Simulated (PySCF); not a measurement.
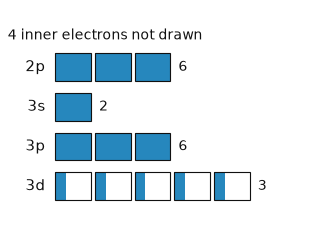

The outer shells of the nominal configuration: a box for each of the 2l + 1 orbitals, shaded by the share of the shell that is filled, with the electron count at the right.

# Atomic calculation for Sb³⁰⁺

- system: Sb³⁰⁺, configuration 1s2 2s2 2p6 3s2 3p6 3d3, multiplicity 4.
- method: unrestricted PBE0, even-tempered 18s12p8d4f3g, spin-free X2C-1e, Gaussian nucleus (PySCF)

**Input file**
```python
from pyscf import gto, scf, dft, mp, cc
mol = gto.M(atom="Sb 0 0 0", charge=30, spin=3, symmetry="D2h",
            basis=gto.etbs([(0, 18, 4.1, 2.5), (1, 12, 5.4, 2.5), (2, 8, 5.4, 2.5), (3, 4, 20, 2.7), (4, 3, 31, 2.7)]),
            nucmod="G")
mf = dft.UKS(mol, xc="PBE0").sfx2c1e()
mf.irrep_nelec = {'Ag': (3, 3), 'B1g': (1, 0), 'B2g': (1, 0), 'B3g': (1, 0), 'B1u': (2, 2), 'B2u': (2, 2), 'B3u': (2, 2)}
mf.kernel()
```

The script is an equivalent of what the driver set up; the driver started from orbitals of its own, so the log can be shorter than this script's would be, and it computed the properties (radii, ⟨L²⟩, response) afterwards. It held the occupations shell by shell, which the script's counts by irreducible representation don't always enforce.

Hardware: 1 CPU thread, shared host.

**Log (extracts)**
```
damping factor = 0
level_shift factor = 0
DIIS = <class 'pyscf.scf.diis.CDIIS'>
diis_start_cycle = 1
diis_space = 10
diis_damp = 0
SCF conv_tol = 1e-09
SCF conv_tol_grad = None
number electrons alpha = 12  beta = 9
XC functionals = PBE0
    C. Adamo and V. Barone.,  J. Chem. Phys. 110, 6158 (1999)
    M. Ernzerhof and G. E. Scuseria.,  J. Chem. Phys. 110, 5029 (1999)
cycle= 1 E= -5866.82622531136  delta_E= -0.00927  |g|= 0.0184  |ddm|= 0.0311
cycle= 2 E= -5866.82622821187  delta_E= -2.9e-06  |g|= 0.000695  |ddm|= 0.00072
cycle= 3 E= -5866.82622821846  delta_E= -6.58e-09  |g|= 0.000105  |ddm|= 3.27e-05
cycle= 4 E= -5866.82622821858  delta_E= -1.19e-10  |g|= 2.53e-06  |ddm|= 4.13e-06
converged SCF energy = -5866.82622821858  <S^2> = 3.7501369  2S+1 = 4.0000684
```

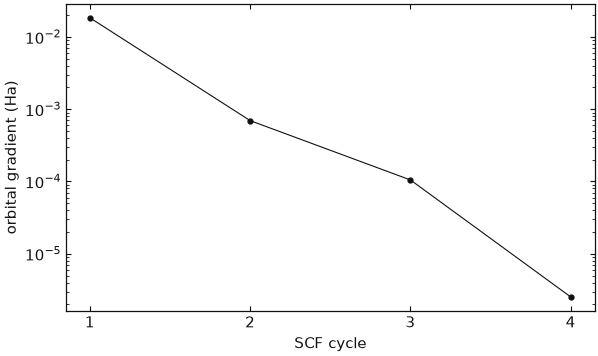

Convergence: orbital gradient against the SCF cycle. The residual falls at every step. It goes from 0.018 to 2.5×10⁻⁶ in 4 steps.

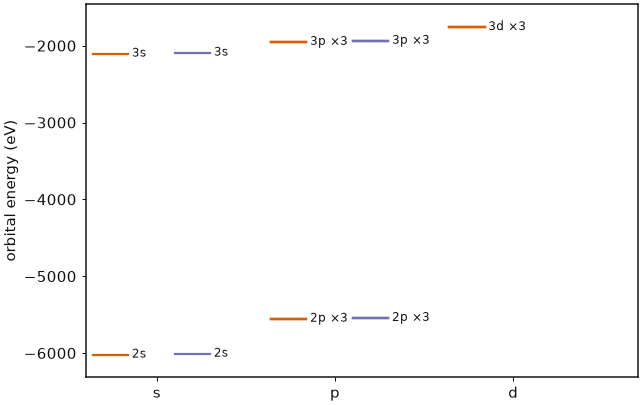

Orbital energies of the mean field, from the top down to −6018 eV, by angular momentum, α spin at the left of each column and β at the right; ×n counts the orbitals under one label. The highest filled orbital is 3d α at −1751 eV, the lowest empty one d α at −1725 eV.

**Results in brief**

- outcome: converged
- total energy: −5866.8262 hartree
- ⟨S²⟩: 3.750
- ⟨L²⟩: 12.00
- SCF iterations: 4
- CPU time: 3.6 s (integrals apart)
